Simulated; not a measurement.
**F$_{2}$HOSn (SMILES [O][SnH]([F])[F]) (doublet): density, localisation and related maps**

The calculation's input:

```
crystal:
  periodic: [false, false, false]
  atoms:
    - {symbol: O, position_ang: [-0.379185, -0.578586, 1.803903]}
    - {symbol: Sn, position_ang: [0.125346, -0.008276, -0.011289]}
    - {symbol: F, position_ang: [-0.809954, 1.602930, -0.367552]}
    - {symbol: F, position_ang: [-0.674349, -1.231975, -1.219873]}
    - {symbol: H, position_ang: [1.788142, 0.142308, -0.246590]}
basis:
  gaussian: {orbitals: def2-TZVPP}
magnetization: {spin_polarized: true, initial_magnetization: 1}
hamiltonian: {xc: pbe0, dispersion: d4}
output: {orbitals: {seedname: orbitals}}
```

Launched as:

```sh
dft run in.yaml --threads 4 --pin off --events-out ev --progress --plain --max-ram 10444MiB
```

Geometry: PBE0-D4/def2-TZVP; core potentials replace the inner electrons of Sn.

These are results of an electronic-structure code, UKS PBE0-D4/def2-TZVPP, not measurements.

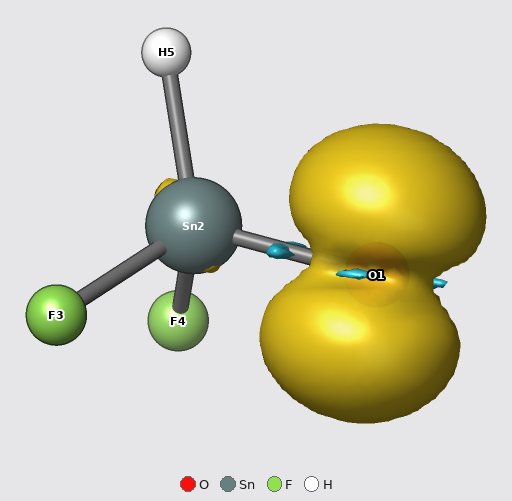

Figure 1. Isosurfaces of the spin density at +0.015 (yellow) and −0.015 e/Å³ (cyan), seen at a tilt.

Describe the spin distribution.

Answer. The unpaired spin (1 electron) lies mostly on O1 (about 0.9), in electrons by Hirshfeld's partition.

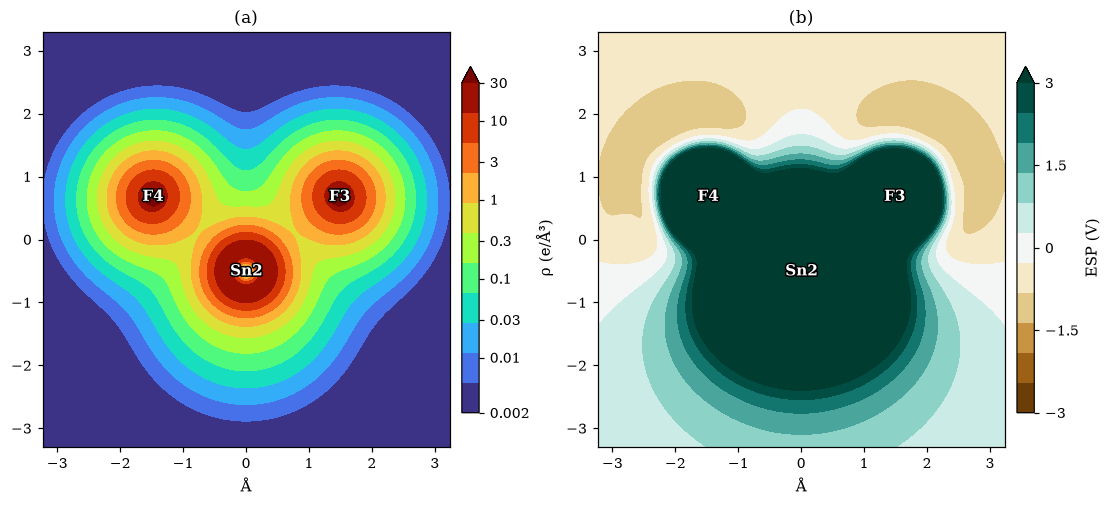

Figure 2. (a) electron density; (b) molecular electrostatic potential on the plane of atoms F3, Sn2 and F4.

Interpret the plot.

Answer. Atoms in the plane: Sn and F. Sn–F (1.90 Å): ρ is about 0.89 e/Å³ halfway. In this plane, outside the dense part of the molecule, the potential is most negative (−1.2 V) near F3 and F4.

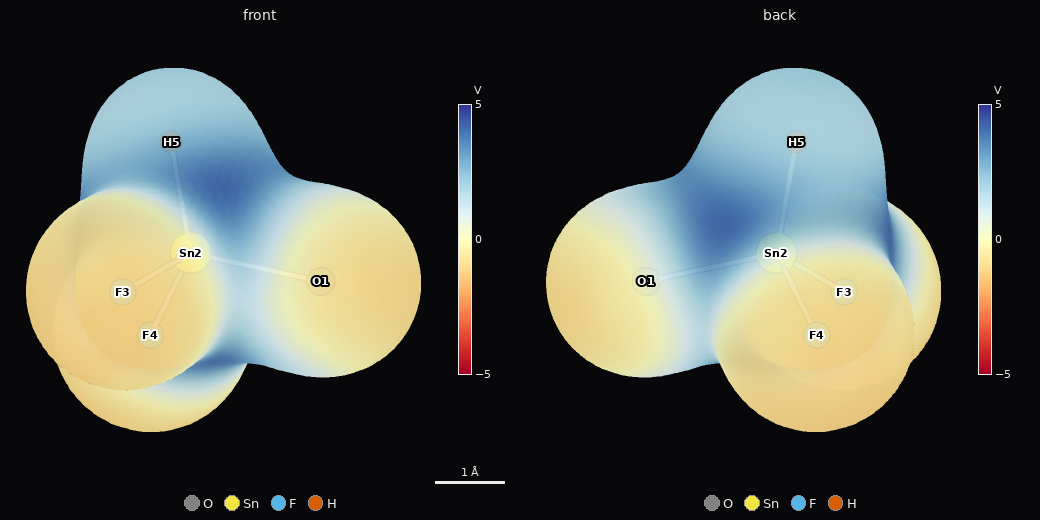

Figure 3. The molecular electrostatic potential painted on the density surface at 0.004 e/bohr³, seen from the front and from behind; the colour scale runs from red (negative) to blue (positive).

Which sites attract a positive test charge, and which a negative one?

Answer. A positive charge is drawn to the negative regions and a negative charge to the positive ones. The most negative region (about −1.2 V, or −28 kcal/mol for a unit charge) lies over F3 and F4, the most positive (about +4.2 V, or +97 kcal/mol for a unit charge) over Sn2.

Run time: the PBE0-D4/def2-TZVPP single point behind this (5 atoms in its input) took 11 s on 4 threads of Arm Neoverse N1. The host was shared with other jobs. The program was a development build.
